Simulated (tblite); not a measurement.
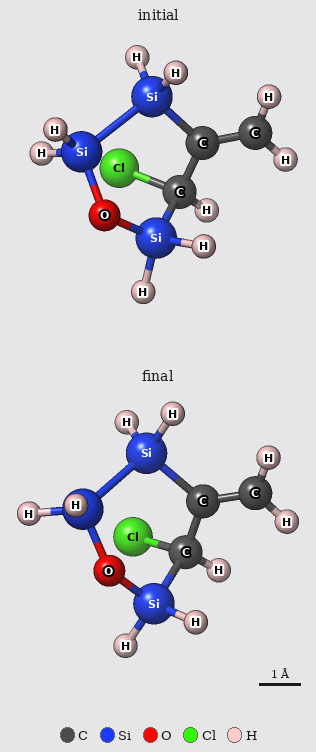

The structure of C$_{3}$H$_{9}$ClOSi$_{3}$ before (top) and after (bottom) a relaxation, at one scale.

The picture is a ball-and-stick view, seen at a tilt.

These are results of GFN2-xTB geometry optimisation, gas phase (tblite 0.8.0), not measurements. 

What changed between the two?

Over 87 geometry steps the energy falls by 0.785 eV. An H atom moves most after the best rigid fit: 0.79 Å. By element the largest moves are H 0.79 Å, Cl 0.54 Å, Si 0.32 Å, O 0.29 Å, C 0.23 Å. Some distances before and after: Cl–Si 3.022 → 3.722 Å, Cl–Si 3.020 → 3.197 Å, C–Si 1.853 → 1.926 Å, O–Si 1.684 → 1.611 Å. Bond angles that change, for instance: Si–O–Si 117.4° → 141.1°, Si–Si–H 107.5° → 118.4°, H–Si–H 106.4° → 116.5°. Among other motions, torsion angles change about Si–Si by about 30°, C–Si by about 20°.

Run time: the GFN2-xTB geometry optimisation behind this (17 atoms in its input) needed 1.7 s of wall time on one thread of Arm Neoverse N1, with a peak memory of 0.18 GiB. The host was shared with other jobs, which can slow a run.
